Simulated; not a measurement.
# Infrared and Raman lines of PbF₂

PbF₂ in the tetragonal space group P4₂/mnm, a = 5.596 Å and c = 3.888 Å. Zone-centre modes computed with PBEsol by linear response (a plane-wave cutoff of 420 eV and 4 × 4 × 6 k-points), at the computed lattice constants. Each line is drawn with a width of 8 cm⁻¹, chosen for the plot; the lines are those of transverse modes, and the longitudinal ones of polar modes lie higher.

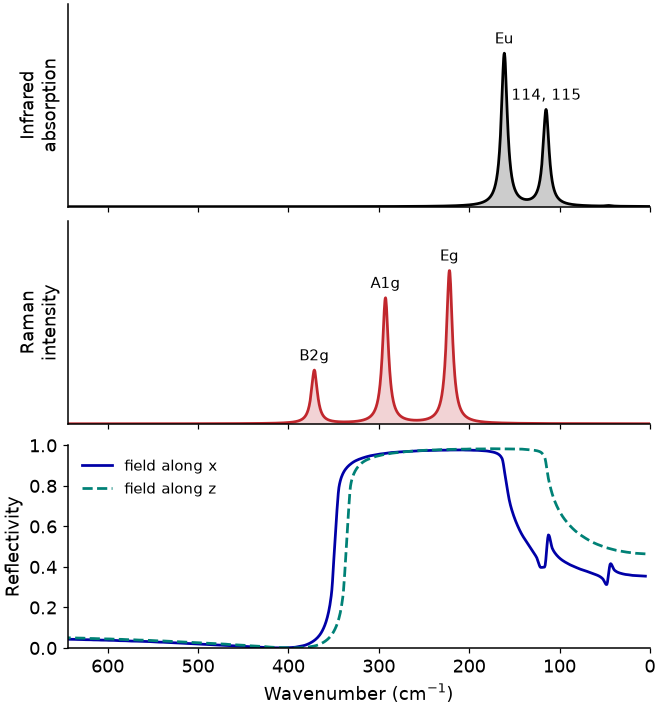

The primitive cell has six atoms, so there are 15 optical modes at the zone centre; they fall on 11 frequencies. In the infrared spectrum the Eu mode at 161.1 cm⁻¹ is the strongest. The strongest Raman line is the Eg one at 221.8 cm⁻¹. The crystal has a centre of inversion, so no mode shows in both spectra. The modes at 40, 48, 73 and 152 cm⁻¹ have next to no strength in either spectrum. With the field along x more than 80 % of the light is reflected from about 160 to 345 cm⁻¹: the reststrahlen band. The reflectivity treats each mode as an oscillator whose damping is assumed to be 2 % of its frequency. Away from the zone centre this structure has imaginary frequencies with PBEsol, so it isn't stable at this level.

| frequency (cm⁻¹) | modes | infrared (strongest = 100) | Raman (strongest = 100) |
| --- | --- | --- | --- |
| 39.6 | 1 | 0 | 0 |
| 45.4 | 2 | 0.5 | 0 |
| 48.1 | 1 | 0 | 0 |
| 72.7 | 1 | 0 | 0 |
| 114.2 | 2 | 4.9 | 0 |
| 115.0 | 1 | 58 | 0 |
| 151.6 | 1 | 0 | 0 |
| 161.1 | 2 | 100 | 0 |
| 221.8 | 2 | 0 | 100 |
| 292.6 | 1 | 0 | 82 |
| 371.3 | 1 | 0 | 35 |

The structure was drawn up for calculations; no measured crystal of this kind stands behind it.

Cost of the run (DFPT phonons and Raman tensors, PBEsol, PbF2, 6 atoms, k-mesh 4×4×6, cutoff 420 eV): 2.1 min of wall time on 8 threads of Arm Neoverse V2, shared host.
